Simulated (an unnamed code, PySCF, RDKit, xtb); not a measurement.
# CH4BLi: a search for the lowest isomer, part 2 of 2

Task: start from the formula CH4BLi, draw up candidate structures, narrow them down in stages, and characterise the one that lies lowest at 298.15 K.

xtb, the unnamed code and PySCF; isolated molecules.

### Step 11. c211a at CCSD(T)/def2-TZVPP

input.yaml

```yaml
crystal:
  periodic: [false, false, false]
  atoms:
    - {symbol: C, position_ang: [0.608667, 0.479547, 0.280790]}
    - {symbol: B, position_ang: [-0.144532, -0.672649, -0.474445]}
    - {symbol: Li, position_ang: [-1.720252, -2.030109, 0.260742]}
    - {symbol: H, position_ang: [0.189287, -0.721605, -1.644111]}
    - {symbol: H, position_ang: [0.546796, 0.496709, 1.370595]}
    - {symbol: H, position_ang: [0.077803, 1.381772, -0.077903]}
    - {symbol: H, position_ang: [1.651682, 0.625893, -0.027029]}
basis:
  gaussian: {orbitals: def2-TZVPP}
correlation: {method: ccsd_t, frozen_orbitals: {Li: 0, B: 1, C: 1, H: 0}}
```

On the command line:

```sh
$ dft run input.yaml --threads 2 --pin off --max-ram 4350MiB --events-out events.jsonl --progress --plain --runs-dir runs
```

Standard output (excerpt; [...] marks lines left out):

```text
Warning: RAYON_NUM_THREADS=2 ignored (pool sized by the plan → 2); use --threads N
Functional definition: HF
  name "HF"
[...]
826 factors; integrals over basis functions are off by at most 1.1e-3 eV
[...]
mean field -1966.92186628 eV, -72.2830453581 hartree, gradient 4.7e-6 eV, S^2 0.000000; 0 other end points of the search recorded, 0 dependent functions left out; unrestricted orbitals would lower it
2 core orbitals not correlated: weight in the atoms' cores, before any rotation towards them, 1.000 or more for the frozen orbitals, at most 0.000 for the correlated occupied ones
reference -1966.92186628 eV, -72.2830453581 hartree; 7, 7 occupied and 128, 128 virtual orbitals, 826 factors
second order -8.82908429 eV of doubles, -0.00000000 eV of singles
cycle   1  -9.51202482 eV  change   -6.8e-1 eV  update   6.6e-2
[...]
cycle  11  -9.81564640 eV  change   -3.8e-6 eV  update   1.1e-5
perturbative correction -0.32830900 eV, -0.0120651334 hartree
Total energy: -1977.06582168 eV, -72.6558288433 hartree
```

It took 37 s on 2 threads of Intel Xeon at 2.50GHz (Skylake/Cascade Lake), shared host; peak memory 0.78 GiB.

For c211a the log finds that unrestricted Hartree-Fock orbitals lie lower, a sign to watch the closed-shell reference there.

### Step 12. Free energies and the winner

Energies in kcal/mol from c826a; G adds the thermal terms to the CCSD(T)/def2-TZVPP energy.

```
 label                      SMILES     spin  PBE0-D4/def2-TZVP  HF/def2-TZVPP  MP2/def2-TZVPP  CCSD(T)/def2-TZVPP     G  share at equilibrium     T1
 c826a  [H]1[BH]2[CH]3[H][Li]123 ‡  singlet                0.0            0.0             0.0                 0.0   0.0               100.0 %  0.012
 c211a                   [Li][BH]C  singlet               38.0           31.8            40.9                38.4  37.6               < 0.1 %  0.010
c211at        [H]1[Li][BH][CH2]1 ‡  triplet               57.8           44.4            63.4                63.1  62.4               < 0.1 %  0.012
```

‡ marks the bonded skeleton alone, with all bonds drawn single: no Lewis structure was assigned that passes a check against the bond lengths.

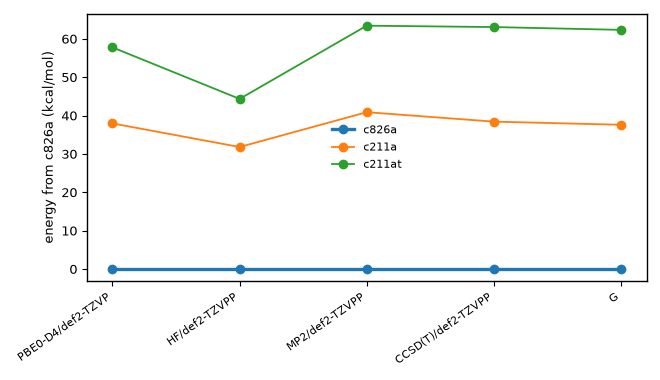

The finalists at each level, measured from c826a.

Lowest found: c826a, `[H]1[BH]2[CH]3[H][Li]123` ‡, a singlet of point group C1. Bond lengths: C1–B2 1.454 Å, C1–Li3 1.968 Å, B2–Li3 2.044 Å, B2–H4 1.243 Å, B2–H5 1.195 Å, C1–H6 1.105 Å, C1–H7 1.084 Å. Some angles: C1–B2–Li3 66.0°, B2–C1–Li3 71.6°, C1–Li3–B2 42.5°, C1–B2–H4 121.4°, C1–B2–H5 124.6°, Li3–B2–H4 58.3°, Li3–B2–H5 157.8°, B2–C1–H6 129.6°, B2–C1–H7 121.3°, Li3–C1–H6 65.1°.

```xyz
7

C     0.4570   -0.4268   -0.6804
B    -0.3700   -0.1327    0.4793
Li    1.1535    1.1972    0.1850
H     0.0328    0.6098    1.3908
H    -1.4934   -0.5139    0.6251
H     1.5331   -0.2386   -0.8433
H     0.0926   -1.0506   -1.4889
```

‡ marks the bonded skeleton alone, with all bonds drawn single: no Lewis structure was assigned that passes a check against the bond lengths.

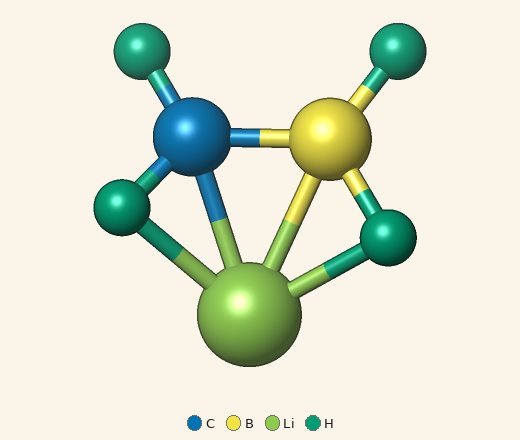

The lowest structure found, seen from a chosen angle (carbon blue, boron yellow, lithium green, hydrogen teal).

### Step 13. Density, orbitals and dipole (PBE0/def2-TZVPD)

input.yaml

```yaml
crystal:
  periodic: [false, false, false]
  atoms:
    - {symbol: C, position_ang: [0.457004, -0.426839, -0.680398]}
    - {symbol: B, position_ang: [-0.369965, -0.132653, 0.479258]}
    - {symbol: Li, position_ang: [1.153501, 1.197212, 0.184989]}
    - {symbol: H, position_ang: [0.032826, 0.609839, 1.390762]}
    - {symbol: H, position_ang: [-1.493398, -0.513866, 0.625140]}
    - {symbol: H, position_ang: [1.533146, -0.238629, -0.843328]}
    - {symbol: H, position_ang: [0.092568, -1.050553, -1.488937]}
basis:
  gaussian: {orbitals: def2-TZVPD}
hamiltonian: {xc: pbe0}
output: {forces: true, orbitals: {seedname: orbitals}}
```

On the command line:

```sh
$ dft run input.yaml --threads 2 --pin off --max-ram 4350MiB --events-out events.jsonl --progress --plain --runs-dir runs
```

Standard output (excerpt; [...] marks lines left out):

```text
Warning: RAYON_NUM_THREADS=2 ignored (pool sized by the plan → 2); use --threads N
[... 2 set-up lines as earlier in the session ...]
[...]
708 factors; their error is unknown
[...]
mean field -1980.54788813 eV, -72.7837924253 hartree, gradient 1.4e-5 eV, S^2 0.000000; 0 other end points of the search recorded, 0 dependent functions left out
[...]
reference -1980.54793636 eV, -72.7837941975 hartree; 9, 9 occupied and 118, 118 virtual orbitals, 708 factors
Total energy: -1980.54793636 eV, -72.7837941975 hartree
Atom 0 at     0.457004    -0.426839    -0.680398 Å, force    -0.000913    -0.008891     0.002955 eV/Å
Atom 1 at    -0.369965    -0.132653     0.479258 Å, force    -0.022032    -0.001068    -0.002608 eV/Å
Atom 2 at     1.153501     1.197212     0.184989 Å, force     0.019067     0.016321     0.001011 eV/Å
Atom 3 at     0.032826     0.609839     1.390762 Å, force    -0.001568    -0.002583     0.005177 eV/Å
Atom 4 at    -1.493398    -0.513866     0.625140 Å, force     0.001079    -0.001933     0.004921 eV/Å
Atom 5 at     1.533146    -0.238629    -0.843328 Å, force     0.004959     0.004357    -0.004485 eV/Å
Atom 6 at     0.092568    -1.050553    -1.488937 Å, force    -0.000591    -0.006203    -0.006972 eV/Å
Dipole moment:     0.791523     0.805556     0.054436 e Å
```

Wall time 3.6 s (2 threads of Intel Xeon at 2.50GHz (Skylake/Cascade Lake), shared host).

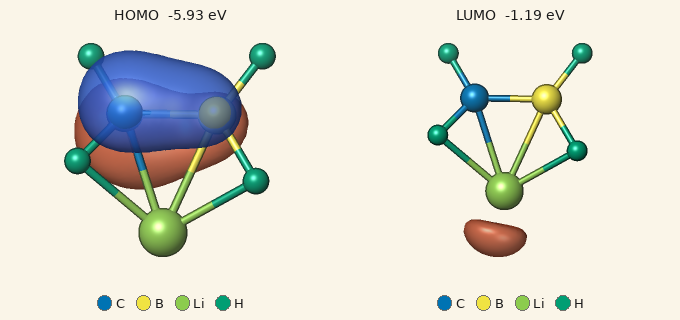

Frontier orbitals of this run, surfaces at ±0.2 Å^-3/2.

### Step 14. Frequencies after a tight-binding relaxation (GFN2-xTB)

start.xyz

```xyz
7
c826a
C      0.457004    -0.426839    -0.680398
B     -0.369965    -0.132653     0.479258
Li     1.153501     1.197212     0.184989
H      0.032826     0.609839     1.390762
H     -1.493398    -0.513866     0.625140
H      1.533146    -0.238629    -0.843328
H      0.092568    -1.050553    -1.488937
```

On the command line:

```sh
$ xtb start.xyz --gfn 2 --ohess tight
```

Standard output (excerpt; [...] marks lines left out):

```text
* xtb version 6.7.1
[...]
          :  # basis functions                  16          :
[...]
          :  # electrons                        12          :
[...]
          :  Hamiltonian                  GFN2-xTB          :
[...]
          :  net charge                          0          :
          :  unpaired electrons                  0          :
[...]
   *** convergence criteria satisfied after 13 iterations ***
[...]
   *** GEOMETRY OPTIMIZATION CONVERGED AFTER 20 ITERATIONS ***
[...]
   *** convergence criteria satisfied after 3 iterations ***
[...]
         ::                     SUMMARY                     ::
         :::::::::::::::::::::::::::::::::::::::::::::::::::::
         :: total energy              -5.640101645093 Eh    ::
         :: gradient norm              0.000164503312 Eh/a0 ::
         :: HOMO-LUMO gap              2.955537058754 eV    ::
         ::.................................................::
         :: SCC energy                -5.724717251759 Eh    ::
         :: -> isotropic ES            0.053872464364 Eh    ::
         :: -> anisotropic ES          0.011016352112 Eh    ::
         :: -> anisotropic XC          0.000898784653 Eh    ::
         :: -> dispersion             -0.002400325805 Eh    ::
         :: repulsion energy           0.084615606666 Eh    ::
         :: add. restraining           0.000000000000 Eh    ::
         :: total charge               0.000000000000 e     ::
         :::::::::::::::::::::::::::::::::::::::::::::::::::::
[...]
         6        2.0000           -0.3160255              -8.5995 (HOMO)
         7                         -0.2074114              -5.6440 (LUMO)
[...]
     #   Z          covCN         q      C6AA      α(0)
     1   6 C        3.516    -0.281    28.021     7.813
     2   5 B        3.567     0.132    19.614     7.301
     3   3 Li       1.571     0.453    35.135    17.928
     4   1 H        0.929    -0.154     7.901     4.395
     5   1 H        0.932    -0.146     7.463     4.271
     6   1 H        0.931    -0.005     3.142     2.772
     7   1 H        0.925     0.000     3.050     2.731
[...]
          | TOTAL ENERGY               -5.640101645094 Eh   |
          | TOTAL ENTHALPY             -5.590023882454 Eh   |
          | TOTAL FREE ENERGY          -5.621453893650 Eh   |
          | GRADIENT NORM               0.000164489175 Eh/α |
[...]
```

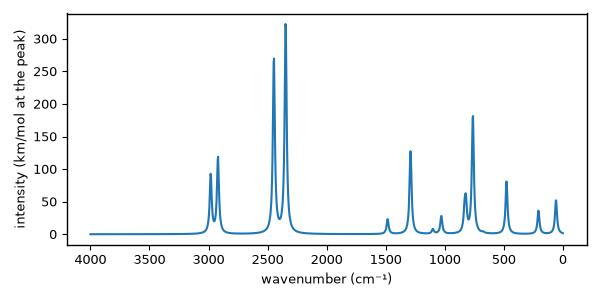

Harmonic infrared spectrum, unscaled, lines broadened by 10 cm⁻¹.

### Step 15. Electronic excitations (TD-CAM-B3LYP/def2-SVPD)

An in-house driver calls PySCF's response routines at TD-CAM-B3LYP/def2-SVPD; it has no typed input.

Standard output:

```text
coarse grid: 5728 points
cycle   1  E = -72.6990896539  dE =  9.436e-02  |g| = 4.042e-01  |ddm| = 2.967e+00
cycle   2  E = -72.7056513087  dE = -6.562e-03  |g| = 4.032e-01  |ddm| = 1.022e+00
cycle   3  E = -72.7526467539  dE = -4.700e-02  |g| = 3.792e-02  |ddm| = 4.611e-01
cycle   4  E = -72.7530516104  dE = -4.049e-04  |g| = 1.922e-02  |ddm| = 7.406e-02
cycle   5  E = -72.7531739397  dE = -1.223e-04  |g| = 1.447e-03  |ddm| = 3.404e-02
cycle   6  E = -72.7531761227  dE = -2.183e-06  |g| = 4.013e-04  |ddm| = 4.880e-03
final grid: 54752 points
cycle   7  E = -72.7631767507  dE = -2.966e-05  |g| = 3.091e-03  |ddm| = 6.644e-02
cycle   8  E = -72.7631766620  dE =  8.861e-08  |g| = 3.456e-03  |ddm| = 8.669e-03
cycle   9  E = -72.7631798397  dE = -3.178e-06  |g| = 1.919e-04  |ddm| = 3.529e-03
cycle  10  E = -72.7631798660  dE = -2.632e-08  |g| = 1.153e-04  |ddm| = 7.543e-04
cycle  11  E = -72.7631798720  dE = -6.047e-09  |g| = 2.261e-05  |ddm| = 2.508e-04
cycle  12  E = -72.7631798727  dE = -6.461e-10  |g| = 5.386e-06  |ddm| = 8.049e-05
converged SCF energy = -72.7631798727

Static polarisability (au): isotropic 43.616, principal 37.662 43.797 49.388

Singlet excitations
state   eV       nm        f      main configurations
  1   3.6903    336.0   0.03026   H->L 0.94
  2   5.2843    234.6   0.04149   H->L+1 0.92
  3   5.5252    224.4   0.08860   H->L+2 0.91
  4   5.9537    208.2   0.09176   H->L+3 0.89
  5   6.3652    194.8   0.22499   H->L+5 0.64, H->L+4 0.13, H-1->L 0.12
  6   6.4591    192.0   0.01757   H-1->L 0.81, H->L+5 0.10
  7   6.7489    183.7   0.00973   H->L+4 0.75, H->L+5 0.18
  8   7.2445    171.1   0.01186   H->L+7 0.68, H-2->L 0.12

Triplet excitations (Tamm-Dancoff, eV): 3.6348 3.9967 5.1443
```

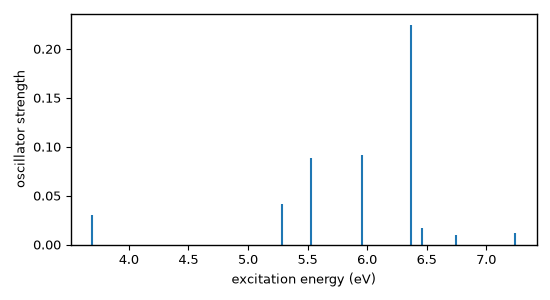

Vertical excitations as sticks.

The roots found:

```
excited state  energy (eV)  strength
            1        3.690    0.0303
            2        5.284    0.0415
            3        5.525    0.0886
            4        5.954    0.0918
            5        6.365    0.2250
            6        6.459    0.0176
            7        6.749    0.0097
            8        7.245    0.0119
```

### Step 16. NMR shieldings (GIAO PBE0/pcSseg-1)

An in-house driver calls PySCF's response routines at GIAO PBE0/pcSseg-1; it has no typed input.

Standard output:

```text
coarse grid: 5728 points
cycle   1  E = -72.6674133409  dE =  6.650e-02  |g| = 4.745e-01  |ddm| = 2.029e+00
cycle   2  E = -72.6210926160  dE =  4.632e-02  |g| = 6.129e-01  |ddm| = 9.966e-01
cycle   3  E = -72.7376961919  dE = -1.166e-01  |g| = 7.312e-02  |ddm| = 5.893e-01
cycle   4  E = -72.7391742350  dE = -1.478e-03  |g| = 2.663e-02  |ddm| = 8.567e-02
cycle   5  E = -72.7394009644  dE = -2.267e-04  |g| = 2.761e-03  |ddm| = 2.584e-02
cycle   6  E = -72.7394034411  dE = -2.477e-06  |g| = 3.208e-04  |ddm| = 3.631e-03
final grid: 54752 points
cycle   7  E = -72.7467497931  dE = -4.105e-05  |g| = 6.224e-03  |ddm| = 2.843e-02
cycle   8  E = -72.7467422452  dE =  7.548e-06  |g| = 8.321e-03  |ddm| = 1.155e-02
cycle   9  E = -72.7467615134  dE = -1.927e-05  |g| = 9.125e-04  |ddm| = 6.520e-03
cycle  10  E = -72.7467617830  dE = -2.697e-07  |g| = 2.111e-04  |ddm| = 1.019e-03
cycle  11  E = -72.7467617971  dE = -1.410e-08  |g| = 2.902e-05  |ddm| = 1.967e-04
cycle  12  E = -72.7467617974  dE = -2.943e-10  |g| = 3.995e-06  |ddm| = 4.381e-05
converged SCF energy = -72.7467617974

GIAO shielding tensors (ppm)
atom      isotropic    diamagn.    paramagn.     s11        s22        s33       span
  0 C      101.502     256.891    -155.389    -11.433    132.713    183.226    194.659
  1 B       77.698     194.217    -116.519      9.561     91.110    132.423    122.862
  2 Li      89.625     102.400     -12.776     82.022     88.119     98.733     16.711
  3 H       27.456      31.001      -3.544     23.132     29.440     29.798      6.666
  4 H       26.753      29.504      -2.752     24.502     26.777     28.979      4.478
  5 H       28.676      32.446      -3.769     24.360     29.945     31.723      7.363
  6 H       27.667      31.180      -3.513     25.077     25.727     32.198      7.121
```

Isotropic shieldings (absolute, not shifts):

```
atoms  shielding (ppm)
   C1            101.5
   B2             77.7
  Li3             89.6
   H4            27.46
   H5            26.75
   H6            28.68
   H7            27.67
```

### Step 17. The cation at the same geometry (PBE0/def2-TZVPD)

Edit input.yaml of step 13 so:

```diff
@@ -1 +1,3 @@
+basis:
+  gaussian: {orbitals: def2-TZVPD}
 crystal:
@@ -10,5 +12,4 @@
     - {symbol: H, position_ang: [0.092568, -1.050553, -1.488937]}
-basis:
-  gaussian: {orbitals: def2-TZVPD}
-hamiltonian: {xc: pbe0}
-output: {forces: true, orbitals: {seedname: orbitals}}
+hamiltonian: {xc: {name: PBE0}}
+magnetization: {spin_polarized: true, initial_magnetization: 1}
+total_charge: 1
```

On the command line:

```sh
$ dft run input.yaml --threads 2 --pin off --max-ram 4350MiB --events-out events.jsonl --progress --plain --runs-dir runs
```

Standard output:

```text
Warning: RAYON_NUM_THREADS=2 ignored (pool sized by the plan → 2); use --threads N
[... 2 set-up lines as earlier in the session ...]
  parameter a = 0.25
  parameter kappa = 0.804
  parameter beta = 0.06672455060314922
  exchange = (1 - a)*pbe_x(kappa = kappa, mu = beta*pi^2/3) + a*exact_x
  correlation = pbe_c(beta = beta)
708 factors; their error is unknown
mean field evaluation 1: about -1958.5768 eV, gradient 5.1e1 eV
mean field evaluation 2: about -1952.6500 eV, gradient 5.5e1 eV
mean field evaluation 4: about -1972.3795 eV, gradient 2.3e0 eV
mean field evaluation 8: about -1972.4704 eV, gradient 1.4e-1 eV
mean field evaluation 16: about -1972.4585 eV, gradient 2.0e-4 eV
mean field -1972.45852394 eV, -72.4865137744 hartree, gradient 5.9e-5 eV, S^2 0.753409; 0 other end points of the search recorded, 0 dependent functions left out
reference -1972.45855530 eV, -72.4865149268 hartree; 9, 8 occupied and 118, 119 virtual orbitals, 708 factors
Total energy: -1972.45855530 eV, -72.4865149268 hartree
```

Wall time 11 s (2 threads of Intel Xeon at 2.50GHz (Skylake/Cascade Lake), shared host).

Difference from the parent: 8.09 eV.

### Step 18. The anion at the same geometry (PBE0/def2-TZVPD)

Edit input.yaml of step 17 so:

```diff
@@ -1,3 +1 @@
-basis:
-  gaussian: {orbitals: def2-TZVPD}
 crystal:
@@ -12,4 +10,7 @@
     - {symbol: H, position_ang: [0.092568, -1.050553, -1.488937]}
-hamiltonian: {xc: {name: PBE0}}
+basis:
+  gaussian: {orbitals: def2-TZVPD}
+total_charge: -1
 magnetization: {spin_polarized: true, initial_magnetization: 1}
-total_charge: 1
+hamiltonian: {xc: pbe0}
+scf: {lower_state_search: off}
```

On the command line:

```sh
$ dft run input.yaml --threads 2 --pin off --max-ram 4350MiB --events-out events.jsonl --progress --plain --runs-dir runs
```

Standard output (excerpt; [...] marks lines left out):

```text
Warning: RAYON_NUM_THREADS=2 ignored (pool sized by the plan → 2); use --threads N
[... 2 set-up lines as earlier in the session ...]
[...]
708 factors; their error is unknown
[...]
mean field -1980.91625192 eV, -72.7973295448 hartree, gradient 2.3e-6 eV, S^2 0.750172; 0 other end points of the search recorded, 0 dependent functions left out
reference -1980.91631946 eV, -72.7973320270 hartree; 10, 9 occupied and 117, 118 virtual orbitals, 708 factors
Total energy: -1980.91631946 eV, -72.7973320270 hartree
Checks for a lower state left out: stability, starts, cluster_reference, orbital_swaps, neighbouring_geometries, increment
```

It took 9.4 s on 2 threads of Intel Xeon at 2.50GHz (Skylake/Cascade Lake), shared host.

Parent less the species with the added electron: 0.37 eV.

### Step 19. The triplet at the same geometry (PBE0/def2-TZVPD)

Edit input.yaml of step 18 so:

```diff
@@ -12,5 +12,3 @@
   gaussian: {orbitals: def2-TZVPD}
-total_charge: -1
-magnetization: {spin_polarized: true, initial_magnetization: 1}
+magnetization: {spin_polarized: true, initial_magnetization: 2}
 hamiltonian: {xc: pbe0}
-scf: {lower_state_search: off}
```

On the command line:

```sh
$ dft run input.yaml --threads 2 --pin off --max-ram 4350MiB --events-out events.jsonl --progress --plain --runs-dir runs
```

Standard output (excerpt; [...] marks lines left out):

```text
Warning: RAYON_NUM_THREADS=2 ignored (pool sized by the plan → 2); use --threads N
[... 7 set-up lines as earlier in the session ...]
708 factors; their error is unknown
mean field evaluation 1: about -1970.0781 eV, gradient 3.4e1 eV
mean field evaluation 2: about -1964.8189 eV, gradient 4.3e1 eV
mean field evaluation 4: about -1976.7423 eV, gradient 1.9e0 eV
mean field evaluation 8: about -1976.9693 eV, gradient 1.8e0 eV
mean field evaluation 16: about -1977.0177 eV, gradient 2.2e-3 eV
mean field evaluation 32: about -1976.9852 eV, gradient 6.7e-4 eV
mean field -1977.01772531 eV, -72.6540613345 hartree, gradient 1.4e-5 eV, S^2 2.004471; 3 other end points of the search recorded, 0 dependent functions left out
reference -1977.01776786 eV, -72.6540628983 hartree; 10, 8 occupied and 117, 119 virtual orbitals, 708 factors
Total energy: -1977.01776786 eV, -72.6540628983 hartree
```

Wall time 24 s (2 threads of Intel Xeon at 2.50GHz (Skylake/Cascade Lake), shared host).

It lies 3.53 eV above the singlet.

### Step 20. Stability of the closed-shell solution (PBE0/def2-SVP)

calc.py

```python
# CH4BLi
from pyscf import gto, dft

system = gto.M(
    atom=[
    ('C', (0.457004, -0.426839, -0.680398)),
    ('B', (-0.369965, -0.132653, 0.479258)),
    ('Li', (1.153501, 1.197212, 0.184989)),
    ('H', (0.032826, 0.609839, 1.390762)),
    ('H', (-1.493398, -0.513866, 0.625140)),
    ('H', (1.533146, -0.238629, -0.843328)),
    ('H', (0.092568, -1.050553, -1.488937)),
],
    charge=0,
    spin=0,
    basis='def2-svp',
    max_memory=3100,
    verbose=3,
)

ks = dft.RKS(system)
ks.xc = 'pbe0'
ks = ks.density_fit(auxbasis='def2-universal-jkfit')
ks.max_cycle = 100
ks.grids.level = 3
ks.kernel()
if not ks.converged:
    ks = ks.newton().run(ks.mo_coeff, ks.mo_occ)

energy = ks.e_tot
print('E(%s) = %.9f' % ('PBE0', energy))
mo_i, mo_e, stable_i, stable_e = ks.stability(internal=True, external=True, return_status=True)
print('stable: internal', stable_i, 'external', stable_e)
```

On the command line:

```sh
$ OMP_NUM_THREADS=2 python calc.py
```

Standard output:

```text
converged SCF energy = -72.7062149581346
E(PBE0) = -72.706214958
<class 'pyscf.df.df_jk.DFRKS'> wavefunction is stable in the internal stability analysis
<class 'pyscf.df.df_jk.DFRKS'> wavefunction is stable in the real -> complex stability analysis
<class 'pyscf.df.df_jk.DFRKS'> wavefunction is stable in the RHF/RKS -> UHF/UKS stability analysis
stable: internal True external True
```

### Step 21. Results

This closing draws on all 2 parts.

| quantity | value |
| --- | --- |
| lowest structure found | [H]1[BH]2[CH]3[H][Li]123 ‡, singlet, C1 |
| next finalist | [Li][BH]C, singlet, 37.6 kcal/mol higher in G |
| share at equilibrium, among the finalists | 100.0 % |
| funnel | 13 starts, 4 minima at GFN2-xTB, 7 screening runs, 3 relaxed, 3 ranked |
| harmonic wavenumbers, lowest and highest (PBE0-D4/def2-TZVP) | 148 and 3200 cm⁻¹ |
| rotational constants, same geometry | 0.8392, 0.7305, 0.3997 cm⁻¹ |
| dipole moment (PBE0/def2-TZVPD) | 5.43 D |
| HOMO energy (PBE0/def2-TZVPD) | -5.93 eV |
| LUMO energy (PBE0/def2-TZVPD) | -1.19 eV |
| HOMO–LUMO gap (PBE0/def2-TZVPD) | 4.74 eV |
| lowest excitation (TD-CAM-B3LYP/def2-SVPD) | 3.69 eV (f = 0.030) |
| strongest of the states computed, same level | 6.37 eV (f = 0.225) |
| lowest triplet excitation, same level, Tamm-Dancoff | 3.63 eV |
| vertical ionisation energy | 8.09 eV |
| vertical electron affinity | 0.37 eV |
| vertical triplet less singlet | +3.53 eV |

**Reading.** `[H]1[BH]2[CH]3[H][Li]123` ‡ comes out lowest. The margin of 37.6 kcal/mol over the next finalist is beyond the usual error of the last level; it says nothing of structures that weren't ranked. PBE0-D4/def2-TZVP, HF/def2-TZVPP and MP2/def2-TZVPP already put its bonding pattern lowest among the structures in one piece. Lowest found is not proven lowest: the search is finite, and each finalist counts with one conformer. Patterns outside the rules of the enumeration were met only by chance. Bonds to the alkali or alkaline-earth atom are largely ionic, and its place along soft bends is ill-defined. The lowest isomer need not be the one that is made and kept in a bottle, which depends on barriers.

‡ marks the bonded skeleton alone, with all bonds drawn single: no Lewis structure was assigned that passes a check against the bond lengths.
